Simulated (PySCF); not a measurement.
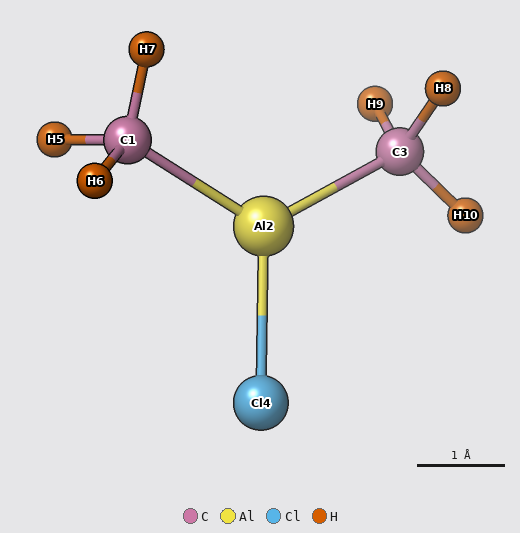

*The structure as given in the input (ball-and-stick view, seen at a tilt; atoms are numbered from 1 in the order of the input). Sticks mark near contacts.*

C2H6AlCl: geometry relaxation

- system: C2H6AlCl, SMILES [CH3][Al]([CH3])[Cl]
- method: PBE0-D3(BJ)/def2-SVPD geometry optimisation, gas phase (PySCF 2.14.0)

### Input
```
{"job": {"xc": "PBE0", "basis": "def2-SVPD", "d3": "d3bj", "grid": 2, "kind": "geom"}, "charge": 0, "multiplicity": 1}
C     -0.144416    -1.414609    -1.073595
Al    -0.539802    -0.081941     0.355293
C      0.597571     1.502663     0.768384
Cl    -2.215825    -0.388027     1.474805
H      0.345132    -2.306372    -0.668913
H     -1.061631    -1.767189    -1.557454
H      0.512104    -1.028294    -1.855927
H      0.729984     2.155734    -0.098446
H      1.604404     1.214989     1.083725
H      0.172480     2.113046     1.572127
```

The first line tells a small driver script what to run in PySCF; the rest is the geometry in Å.

Machine: 1 CPU thread, shared host.

Command:
```bash
OMP_NUM_THREADS=1 python <driver script> task.json out
```

### The program's output
```
step   0  E = -781.91019055  max force = 0.037524
step   1  E = -781.91374972  max force = 0.003630
step   2  E = -781.91422045  max force = 0.003356
step   3  E = -781.91451632  max force = 0.001625
step   4  E = -781.91455551  max force = 0.000748
step   5  E = -781.91455983  max force = 0.000190
optimisation converged
```

### Trajectory as extended XYZ (Å, eV, eV/Å), 6 frames, from step=0 to step=5
```
10
Properties=species:S:1:pos:R:3:forces:R:3 step=0 energy=-21276.86003
C    -0.1444   -1.4146   -1.0736   -0.2600   0.4680   0.5033
Al   -0.5398   -0.0819    0.3553    1.9296   0.3175  -1.2868
C     0.5976    1.5027    0.7684   -0.5513  -0.5234  -0.0076
Cl   -2.2158   -0.3880    1.4748   -1.3731  -0.2474   0.9275
H     0.3451   -2.3064   -0.6689    0.1182  -0.1883   0.1903
H    -1.0616   -1.7672   -1.5575   -0.2110  -0.0374  -0.0547
H     0.5121   -1.0283   -1.8559    0.2025   0.1968  -0.1753
H     0.7300    2.1557   -0.0984   -0.0104   0.1211  -0.3018
H     1.6044    1.2150    1.0837    0.2666  -0.1795   0.0678
H     0.1725    2.1130    1.5721   -0.1111   0.0726   0.1372
10
Properties=species:S:1:pos:R:3:forces:R:3 step=1 energy=-21276.95688
C    -0.4462   -0.9444   -1.4282    0.1492  -0.1259   0.0092
Al   -0.4736   -0.0762    0.3111   -0.1497  -0.0118   0.1087
C     0.8924    1.0410    1.1278    0.0471   0.1866  -0.1617
Cl   -2.2336   -0.4118    1.4846    0.0390  -0.0114  -0.0355
H    -0.0198   -1.9506   -1.2518   -0.0182   0.0110  -0.0959
H    -1.4398   -1.1039   -1.8722   -0.0198   0.0500   0.0756
H     0.1981   -0.4604   -2.1795   -0.0063   0.0219   0.0714
H     1.1639    1.8128    0.3832    0.0682   0.0014   0.0942
H     1.8319    0.5323    1.3995   -0.0808  -0.0818  -0.0602
H     0.5259    1.5629    2.0243   -0.0287  -0.0400  -0.0057
10
Properties=species:S:1:pos:R:3:forces:R:3 step=2 energy=-21276.96969
C    -0.4328   -0.9412   -1.4133    0.0595  -0.1491   0.0310
Al   -0.4980   -0.0773    0.3246   -0.0462   0.0053   0.0505
C     0.8841    1.0421    1.1084   -0.0363   0.1726  -0.0830
Cl   -2.2552   -0.4224    1.4965    0.0515  -0.0029  -0.0358
H    -0.0036   -1.9486   -1.2576   -0.0193   0.0099  -0.0608
H    -1.4248   -1.0928   -1.8623   -0.0233   0.0239   0.0081
H     0.2146   -0.4368   -2.1464   -0.0013   0.0447   0.0295
H     1.1713    1.8132    0.3709    0.0271  -0.0065   0.0531
H     1.8104    0.5052    1.3652   -0.0249  -0.0838  -0.0115
H     0.5331    1.5605    2.0125    0.0134  -0.0142   0.0190
10
Properties=species:S:1:pos:R:3:forces:R:3 step=3 energy=-21276.97774
C    -0.4224   -0.9510   -1.4041   -0.0097  -0.0836   0.0501
Al   -0.5095   -0.0742    0.3286    0.0350   0.0078  -0.0172
C     0.8738    1.0575    1.0965   -0.0815   0.0736  -0.0059
Cl   -2.2595   -0.4348    1.4987    0.0130  -0.0035  -0.0009
H     0.0084   -1.9602   -1.2798   -0.0071   0.0074  -0.0104
H    -1.4171   -1.0892   -1.8526   -0.0033   0.0148  -0.0228
H     0.2208   -0.4197   -2.1210    0.0038   0.0337  -0.0204
H     1.1890    1.8312    0.3769    0.0045  -0.0015   0.0006
H     1.7779    0.4784    1.3423    0.0190  -0.0399   0.0154
H     0.5379    1.5637    2.0132    0.0263  -0.0088   0.0114
10
Properties=species:S:1:pos:R:3:forces:R:3 step=4 energy=-21276.97880
C    -0.4199   -0.9577   -1.4042   -0.0026  -0.0177   0.0215
Al   -0.5065   -0.0726    0.3253    0.0242   0.0015  -0.0204
C     0.8687    1.0664    1.0970   -0.0384   0.0169   0.0026
Cl   -2.2528   -0.4410    1.4963   -0.0063  -0.0068   0.0128
H     0.0097   -1.9677   -1.2899   -0.0005   0.0027   0.0015
H    -1.4164   -1.0886   -1.8519    0.0009   0.0082  -0.0128
H     0.2197   -0.4185   -2.1197   -0.0006   0.0066  -0.0135
H     1.1944    1.8423    0.3852    0.0020  -0.0021  -0.0042
H     1.7661    0.4740    1.3418    0.0110  -0.0052   0.0075
H     0.5362    1.5651    2.0187    0.0104  -0.0040   0.0049
10
Properties=species:S:1:pos:R:3:forces:R:3 step=5 energy=-21276.97892
C    -0.4185   -0.9592   -1.4057    0.0033   0.0054   0.0021
Al   -0.5043   -0.0727    0.3233    0.0078  -0.0020  -0.0096
C     0.8659    1.0693    1.0988   -0.0097   0.0006   0.0008
Cl   -2.2489   -0.4464    1.4959   -0.0047  -0.0074   0.0098
H     0.0099   -1.9697   -1.2926   -0.0006   0.0003   0.0016
H    -1.4151   -1.0873   -1.8543    0.0011   0.0030  -0.0031
H     0.2205   -0.4196   -2.1220   -0.0005  -0.0024  -0.0029
H     1.1934    1.8462    0.3889    0.0006  -0.0003  -0.0012
H     1.7632    0.4761    1.3443    0.0020   0.0033   0.0013
H     0.5333    1.5652    2.0220    0.0008  -0.0005   0.0012
```

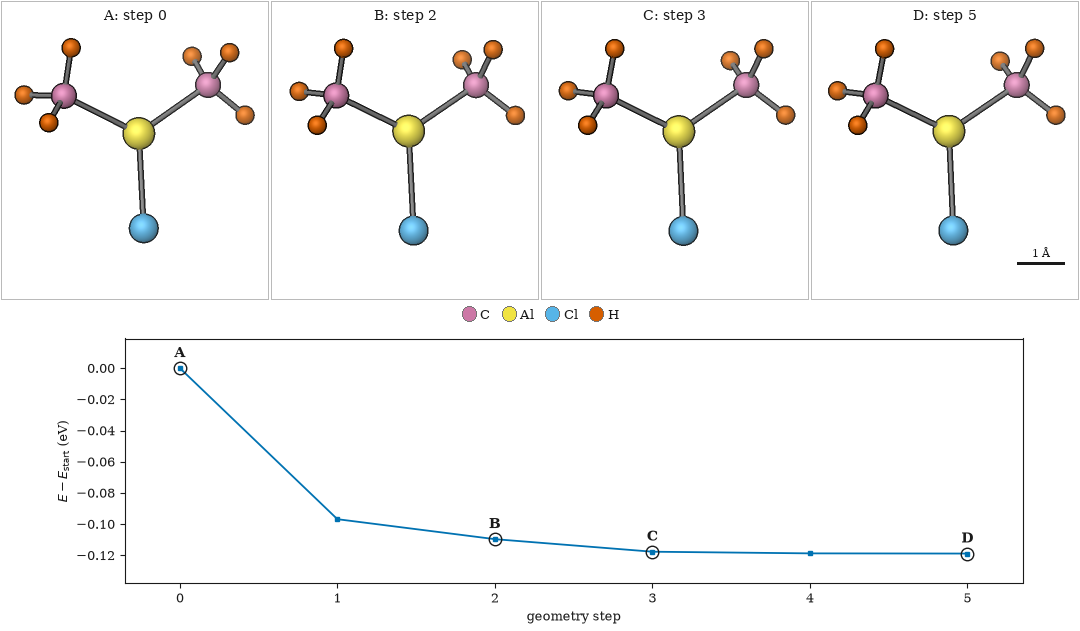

*Frames of the relaxation (ball-and-stick view, seen at a tilt) above the curves, on which the letters mark them (steps are counted from 0).*

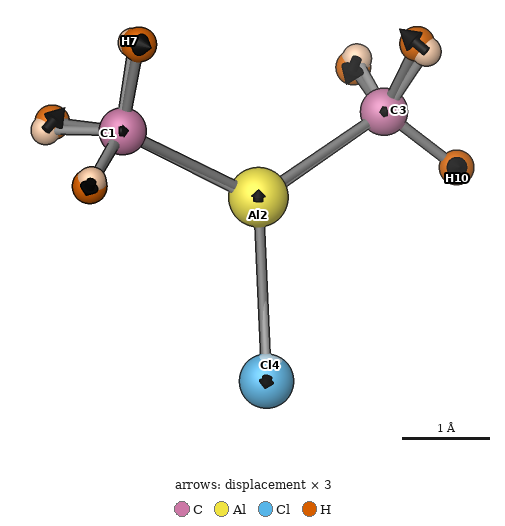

*Start (faint) and end (solid) with the displacements as black arrows, magnified 3 times (ball-and-stick view, seen at a tilt). The two geometries are laid on each other by the best rigid fit.*

The energy falls by 0.119 eV in 5 geometry steps. Largest force component: 1.9 eV/Å at the start, 0.0098 eV/Å at the end. The atom that moves furthest after the best rigid fit is H8 (0.14 Å). By element the largest moves are H 0.14 Å, Cl 0.05 Å, Al 0.05 Å, C 0.04 Å. Among the contacts that change: Al2–Cl4 2.039 → 2.135 Å, Al2–C3 1.994 → 1.945 Å, C1–Al2 1.994 → 1.945 Å, C1–H5 1.095 → 1.103 Å. (Atoms are counted from 1 in the order of the input.)

### Summary

| quantity | value |
| --- | --- |
| outcome | converged |
| total energy | −781.914560 hartree |
| dipole moment | 2.34 D |
| point group | C1 |
| wall time | 61 s |
| peak memory | 0.56 GiB |

Hardware: one thread of Arm Neoverse N1. The machine was shared with other jobs.
